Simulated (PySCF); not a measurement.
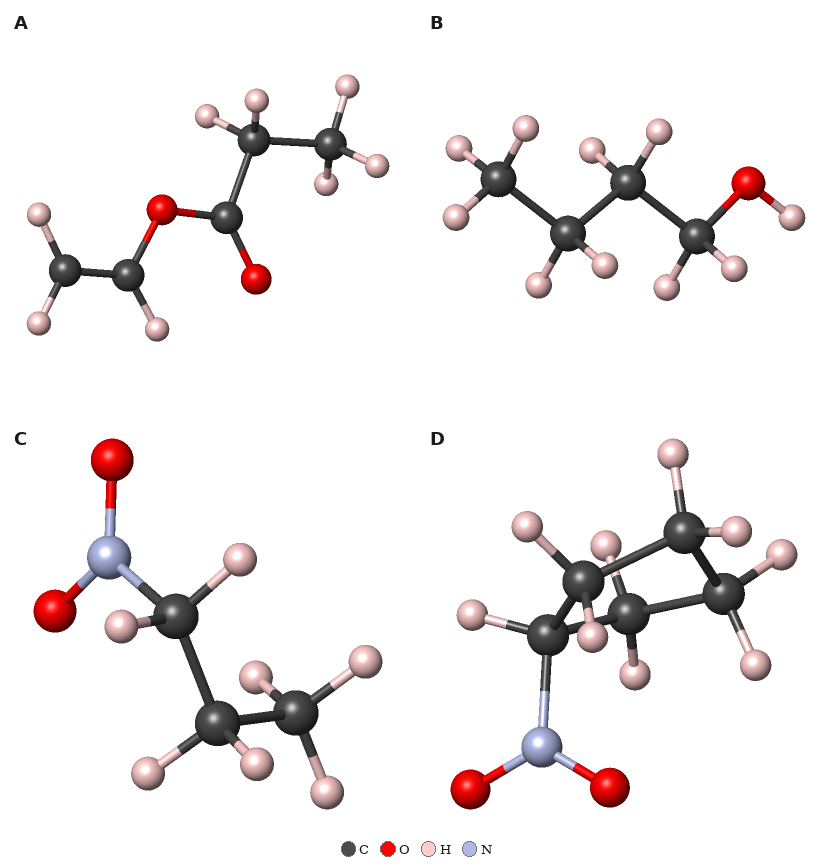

The picture comes from a calculation with PySCF.

Which panel belongs to which SMILES?
(1) CCC[N+](=O)[O-]
(2) C=COC(=O)CC
(3) CCCCO
(4) O=[N+]([O-])C1CCCC1

Answer. A is (2), B is (3), C is (1), D is (4).

Run times: 4 timed runs behind this (inputs of 13 to 17 atoms) took 36 to 81 s of wall time each, on one thread of various AMD EPYC, Arm Neoverse and Intel Xeon processors. The hosts were shared, so the times are rough.
